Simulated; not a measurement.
# Single-point calculation of PF₆ (charge −1)

System: PF₆, charge −1.
Method: RKS r2SCAN50/6-311G**.

The geometry comes from this level: PBE0-D4/def2-TZVPD.

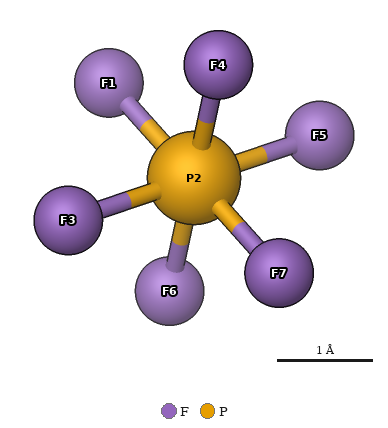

Figure 1. The structure as given in the input (ball-and-stick view, seen at a tilt; atoms are numbered from 1 in the order of the input).

The input:
```yaml
crystal:
  periodic: [false, false, false]
  atoms:
    - {symbol: F, position_ang: [-0.149579, -0.969855, 1.287103]}
    - {symbol: P, position_ang: [0.000000, 0.000003, 0.000002]}
    - {symbol: F, position_ang: [-1.609195, 0.019325, -0.172466]}
    - {symbol: F, position_ang: [0.087948, -1.295637, -0.966027]}
    - {symbol: F, position_ang: [1.609197, -0.019320, 0.172451]}
    - {symbol: F, position_ang: [-0.087948, 1.295633, 0.966045]}
    - {symbol: F, position_ang: [0.149577, 0.969851, -1.287108]}
basis:
  gaussian: {orbitals: "6-311G**"}
total_charge: -1
hamiltonian: {xc: {name: r2SCAN50}}
accuracy: high
output: {forces: true}
```

Launched with:
```bash
dft run in.yaml --threads 4 --pin off --events-out ev --progress --plain --max-ram 10444MiB
```

Output:
```
Error: [file] can't be read: No such file or directory (os error 2)
```

Outcome:

```csv
quantity,value
outcome,refused by the program
hardware,"4 threads of Arm Neoverse V1, 23 GiB of memory available, shared host"
```

Diagnosis:

A setting was made wrong on purpose: basis. The program refused the input: “[file] can't be read: No such file or directory (os error 2)”

Timing: the run behind this (7 atoms in its input) lasted 0.05 s of wall time on 4 threads of Arm Neoverse V1. The machine was shared, so the time is rough. The program was a development build.
